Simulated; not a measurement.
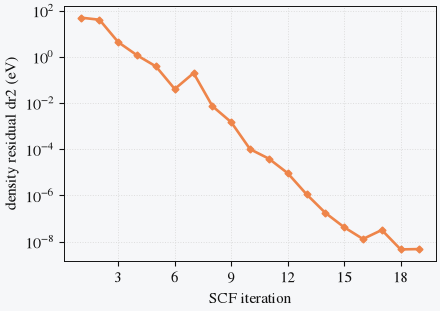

The plot shows the SCF iterations of a calculation: density residual dr2. dr2 is the charge part; the magnetisation has a residual of its own.

YbSn (slab, 8 atoms in the cell), run with an electronic-structure code.

```
crystal:
  lattice:
    - [3.475811175, 0.0, 0.0]
    - [0.0, 5.6673890986, 0.0]
    - [0.0, 0.0, 23.2361068888]
  atoms:
    - { symbol: Yb, position: [0.0, 0.3733860283, 0.3230405563] }
    - { symbol: Sn, position: [0.5, 0.8823962983, 0.3211866946] }
    - { symbol: Yb, position: [0.0, 0.74906943, 0.4420409598] }
    - { symbol: Sn, position: [0.5, 0.2507808353, 0.440886351] }
    - { symbol: Yb, position: [0.0, 0.1316165205, 0.5579590096] }
    - { symbol: Sn, position: [0.5, 0.6299051356, 0.5591136278] }
    - { symbol: Yb, position: [0.0, 0.5072999516, 0.6769594682] }
    - { symbol: Sn, position: [0.5, -0.0017101629, 0.6788133327] }
basis:
  ecutwfc: 420
kpoints:
  mp_grid: { grid: [10, 6, 1] }
hamiltonian:
  xc: pbe
scf:
  occupations: { method: gaussian, width: 0.1 }
  max_iter: 80
output:
  forces: true
  eigenvalues: true
efield:
  axis: 3
  dipole_correction: true
  ramp_width: 0.04
magnetization:
  spin_polarized: true
  initial_magnetization: 40
```

Run as:
```bash
dft run input.yaml --threads 2 --pin off --max-ram 5632MiB --backend cpu --events-out ev --progress --plain --runs-dir out
```

**Was self-consistency reached?**

The run converged; it took 19 iterations. The residual falls unevenly and jumps up by a factor of two or more twice on the way down. From the first spectrum the program read the system as a metal and chose the LDOS preconditioner. The program put off closing at iteration 16, as the moment had not settled.

**Is anything amiss with this input?**

The input holds an odd setting (an impossible spin), but it does no harm here: the energy lies within 1 meV per atom of a run with usual settings.

Run times: of two timed runs behind this (inputs of 8 atoms), the shorter needed 1.9 min of wall time and the longer 2.2 min, on 2 threads of AMD EPYC 9R45 (Zen 5). For example: PBE single point, 1.9 min. The hosts were shared, so the times are rough. The program was a development build.
